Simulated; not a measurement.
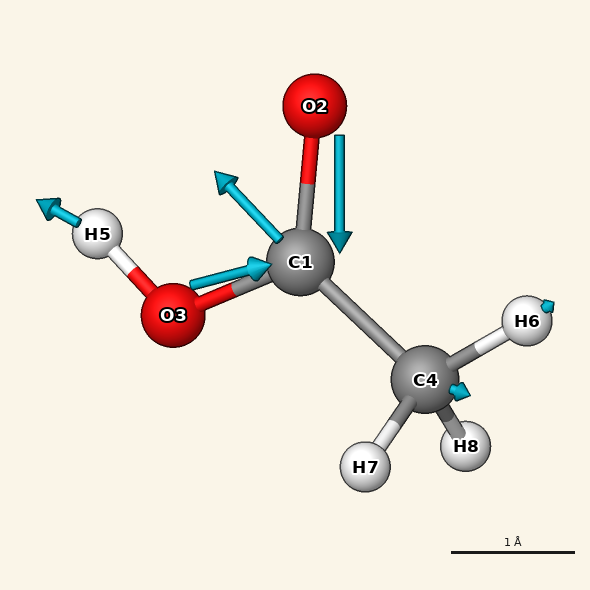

Arrows show the forces on the atoms, 0.5 Å of arrow for 1 eV/Å; forces under a tenth of the largest aren't drawn. Charge +1, doublet. Level of theory: UHF/def2-SVP.

On which atom is the force largest, and how large is it?

On O2: 1.96 eV/Å.

Along which bond is the force strongest?

C1–O2, now 1.293 Å: the forces pull its atoms together, so a first step downhill shortens it.

List the force components in the frame of the picture (x right, y up, z towards the viewer), in eV/Å.

```
atom     Fx     Fy     Fz
  C1  −1.08   1.14  −0.46
  O2   0.01  −1.95  −0.19
  O3   1.32   0.35   0.72
  C4   0.32  −0.12   0.16
  H5  −0.71   0.39  −0.33
  H6   0.17   0.12   0.10
  H7  −0.04   0.02   0.05
  H8   0.01   0.04  −0.05
```
